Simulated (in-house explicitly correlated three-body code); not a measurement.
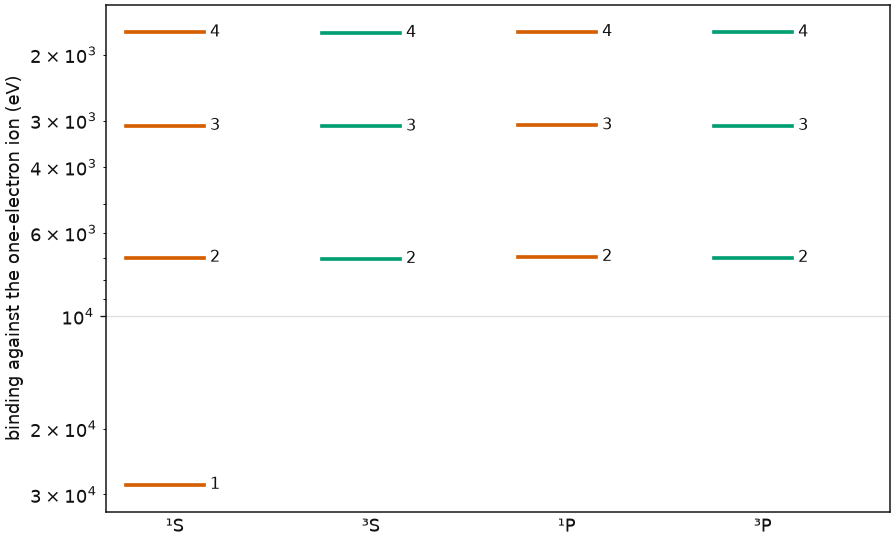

Two electrons around a point charge Z = 46.204. Computed variationally in 260 exponentially correlated functions with an in-house code, non-relativistic, converged to about 10⁻⁸ of the energy. The plot shows the bound S and P states that converged, by term and principal number n, on a logarithmic scale of binding.

Question: How do singlets and triplets lie?

Answer: The ground state is bound by 28.26 keV. The n = 2 states drawn run, from the deepest, 2 ³S (7026 eV), 2 ³P (6980 eV), 2 ¹S (6973 eV), 2 ¹P (6939 eV). Exchange puts 2 ³S below 2 ¹S by 53.4 eV and 2 ³P below 2 ¹P by 40.7 eV. Quantum defects n − (Z − 1)/√(2 E(binding)): 2 ³S 0.011, 2 ³P 0.004, 2 ¹S 0.003, 2 ¹P −0.002.

Time and hardware: the run behind this took 21 s of wall time on one thread of AMD EPYC 9R14 (Zen 4). The host was shared with other jobs, which can slow a run.
